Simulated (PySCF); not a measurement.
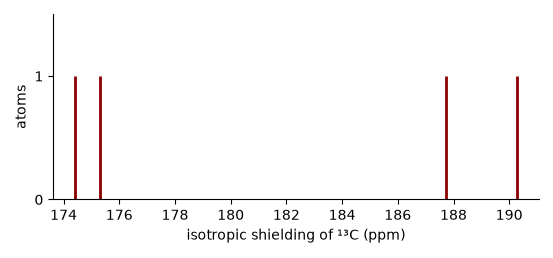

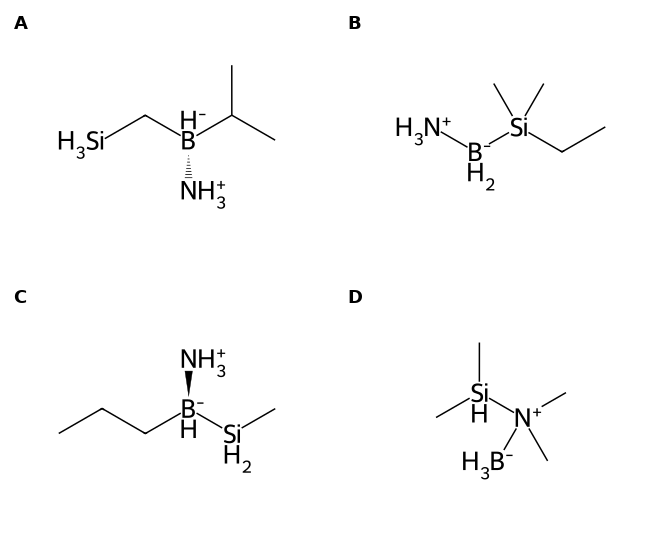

The sticks are computed shieldings of one of the molecules, for one fixed geometry (GFN2-xTB) with near-equal lines merged to their mean. Low shielding means a high chemical shift. Method: GIAO PBE0/pcSseg-1 NMR shielding, non-relativistic, gas phase (PySCF 2.14.0).

**Match the spectrum to a structure.**

B, `CC[Si](C)(C)[BH2-][NH3+]`. Its 4 C atoms give lines at 174.4, 175.3, 187.7, 190.3 ppm.

The geometry is semi-empirical. Around B, Si such bond lengths and angles can be off by a tenth of an ångström or more and by several degrees, and values that hang on the shape move with them.

Time and hardware: 4 timed runs behind this (PBE0/pcSseg-1 NMR shielding; inputs of 23 atoms) took 68 to 86 s of wall time each, on one thread of Arm Neoverse N1. The hosts were shared with other jobs.
